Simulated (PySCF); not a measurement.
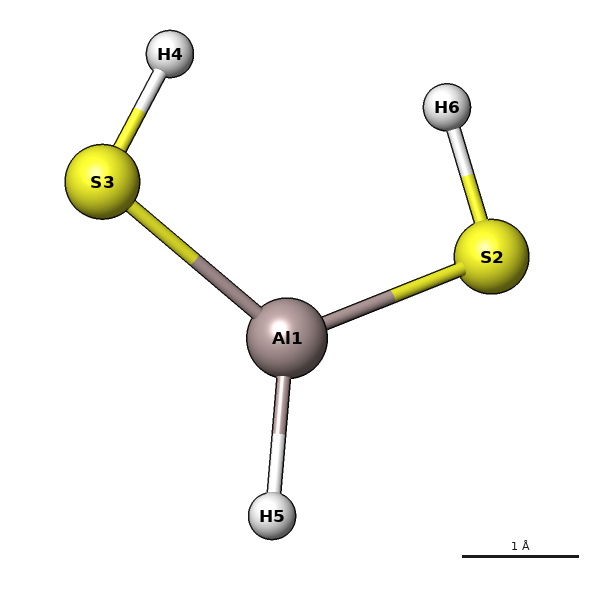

Atoms carry their numbers in the input. Computed geometry: PBE0-D4/def2-TZVP optimisation. No frequency run is at hand to confirm it as a minimum.

**What is the geometry at Al1?**

Al1 has 3 neighbours (S2 at 2.18, S3 at 2.18, H5 at 1.57 Å); the arrangement is trigonal planar.

**Describe the coordination of atom 2.**

S2 has 2 neighbours (Al1 at 2.18, H6 at 1.34 Å); the arrangement is bent.

Timing: the PBE0-D4/def2-TZVP run behind this (6 atoms in its input) took 78 s of wall time on 4 threads of AMD EPYC 9R45. The host was shared with other jobs.
